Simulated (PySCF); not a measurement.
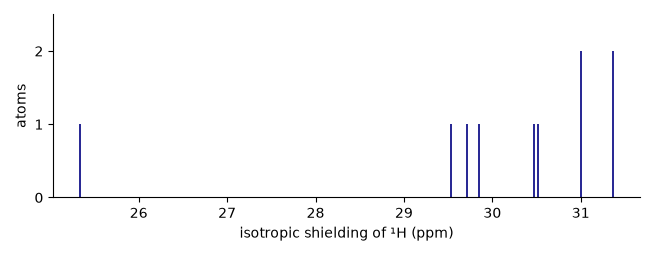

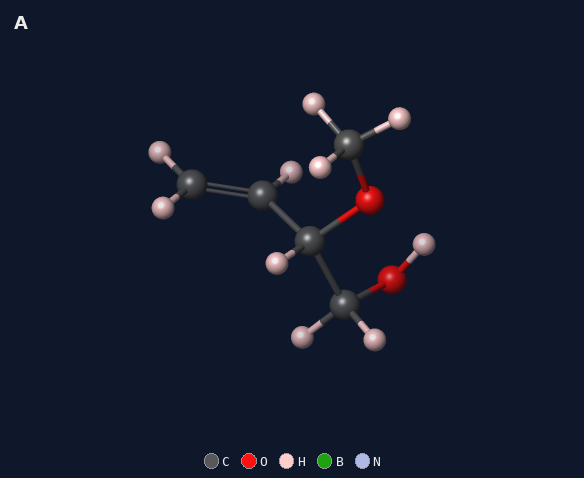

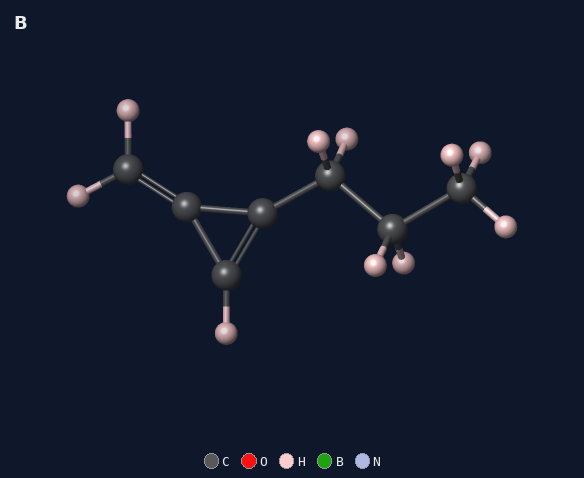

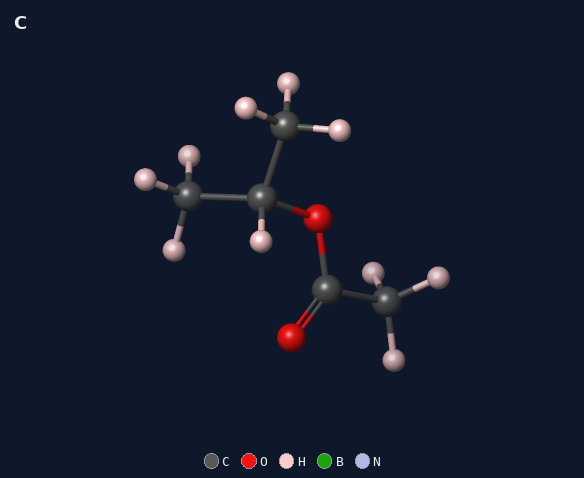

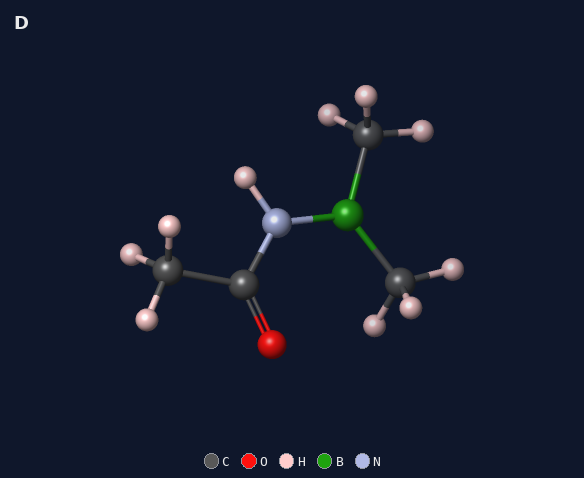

The sticks are computed shieldings of one of the molecules, for one fixed geometry (GFN2-xTB) with near-equal lines merged to their mean. Low shielding means a high chemical shift. Method: GIAO PBE0/pcSseg-1 NMR shielding, non-relativistic, gas phase (PySCF 2.14.0).

> Which molecule gives this pattern?

D, `CB(C)NC(C)=O`. Its 10 H atoms give lines at 25.33, 29.54, 29.71, 29.85, 30.48, 30.52, 31.00 (2 atoms), 31.36 (2 atoms) ppm.

The geometry is semi-empirical. Around B such bond lengths and angles can be off by a tenth of an ångström or more and by several degrees, and values that hang on the shape move with them.

Timing: 4 timed runs behind this (PBE0/pcSseg-1 NMR shielding; inputs of 17 atoms) took 15 to 30 s of wall time each, on one thread (processor not recorded).
